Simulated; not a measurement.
# C$_{2}$H$_{11}$NOSi$_{2}$ (SMILES CN([SiH3])[SiH2]CO): what the fields show

```xyz
17

C    -0.5286   -1.5627    0.5472
N     0.3933   -0.5346    0.0596
Si    2.0291   -0.6394    0.6156
Si   -0.1645    0.4612   -1.2492
C    -1.4713    1.6228   -0.5359
O    -0.9708    2.2282    0.6452
H    -1.5605   -1.2198    0.4970
H    -0.4578   -2.4849   -0.0294
H    -0.3261   -1.8018    1.5897
H     2.7714    0.5336    0.1269
H     2.7092   -1.8725    0.1562
H     2.0379   -0.6706    2.0946
H     0.9865    1.2239   -1.7596
H    -0.7467   -0.3610   -2.3371
H    -2.4214    1.1149   -0.3455
H    -1.6925    2.4299   -1.2301
H    -0.6060    1.5324    1.1948
```

All numbers below come from an electronic-structure code, RKS BHLYP-D4/6-31G*.

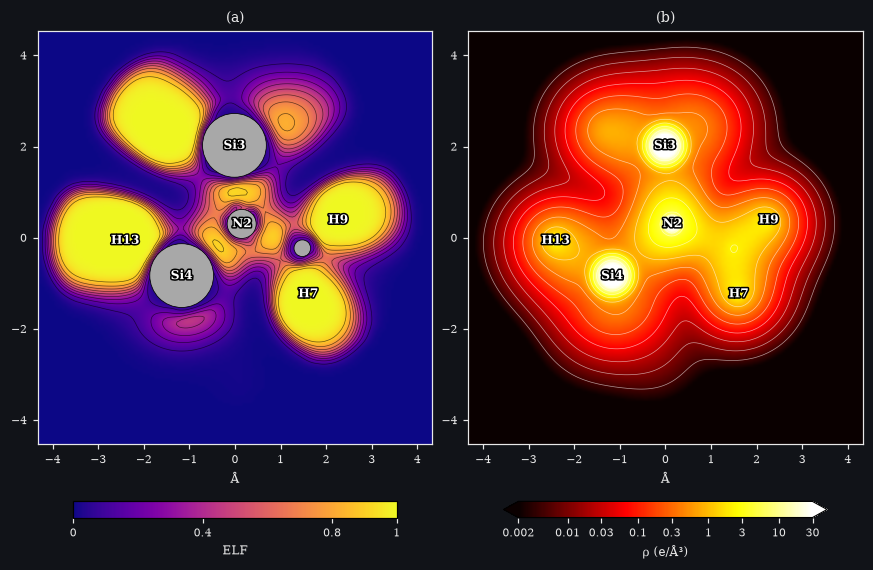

Figure 1. (a) ELF; (b) total electron density on the plane of atoms Si3, N2 and Si4. Grey discs cover the atomic cores in the ELF map.

### Interpret the plot.

The plane passes through N, Si and H nuclei.
Si–N (1.73 Å): the density is about 1.1 e/Å³ at the midpoint; the ELF peaks at about 0.90 between the atoms: a shared but strongly polarised pair.
Si–H (1.47 Å): ρ at the midpoint is about 0.81 e/Å³; the ELF climbs to about 1 towards the hydrogen, as it does in any bond to H.

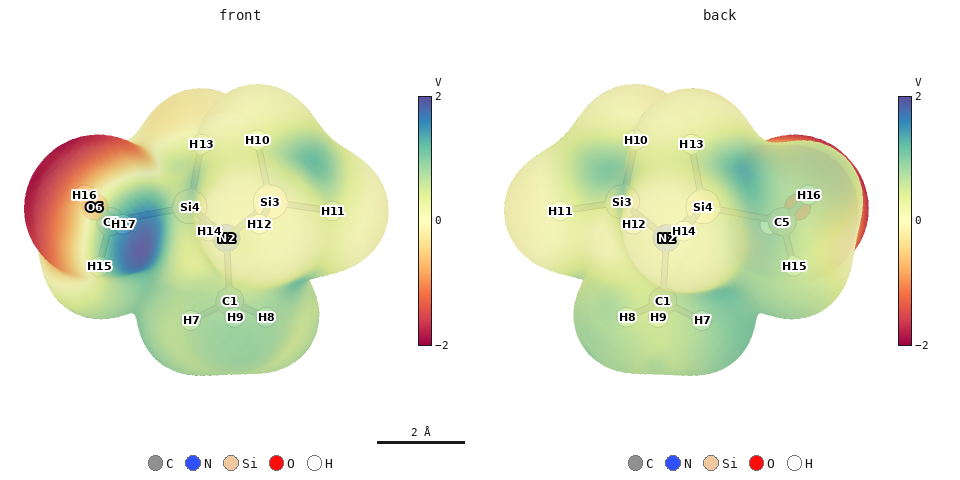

Figure 2. The molecular electrostatic potential painted on the density surface at 0.002 e/bohr³, seen from the front and from behind; red is negative and blue positive.

### Where is the surface potential most negative and most positive?

The most negative region (about −1.9 V) lies over O6, the most positive (about +1.8 V) over H17. O6 is a likely acceptor of a hydrogen bond.

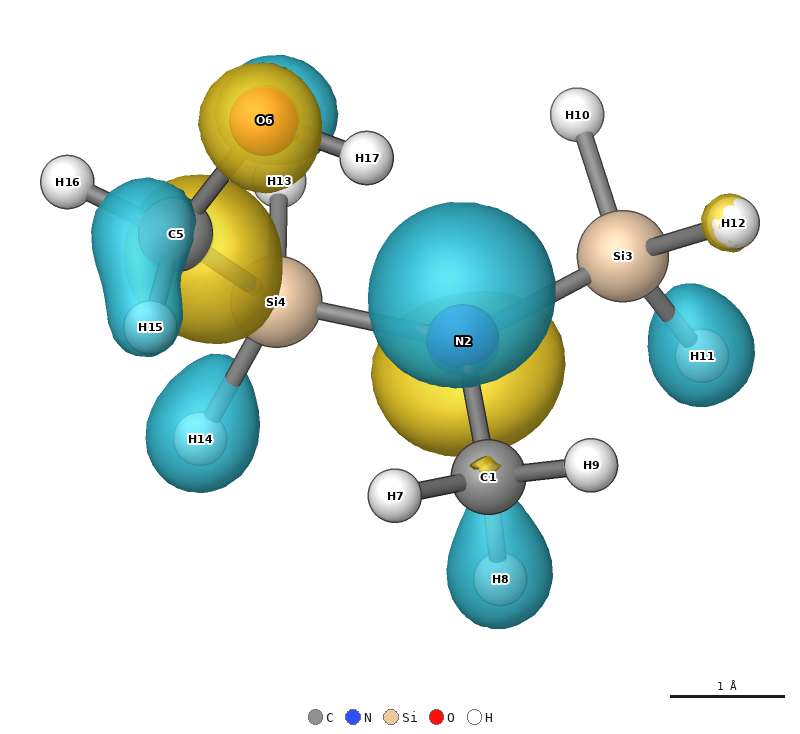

Figure 3. The HOMO at ±0.15 Å⁻³ᐟ² (yellow and cyan are the two phases), seen at a tilt.

### Describe this orbital and give its energy.

Its weight (Hirshfeld) is mainly on N2 (about 35 %), C5 (about 10 %), Si4 (about 10 %) and O6 (about 10 %). Its energy is −8.14 eV.

Cost: the BHLYP-D4/6-31G* relaxation behind this (17 atoms in its input) took 65 s of wall time on 2 threads of AMD EPYC 7B13 (Zen 3), with a peak memory of 0.34 GiB. Launch command: `dft run input.yaml --threads 2 --pin off --max-ram 3072MiB --backend cpu --events-out ev --progress --plain --runs-dir out`. The host was shared, and the program was a development build.
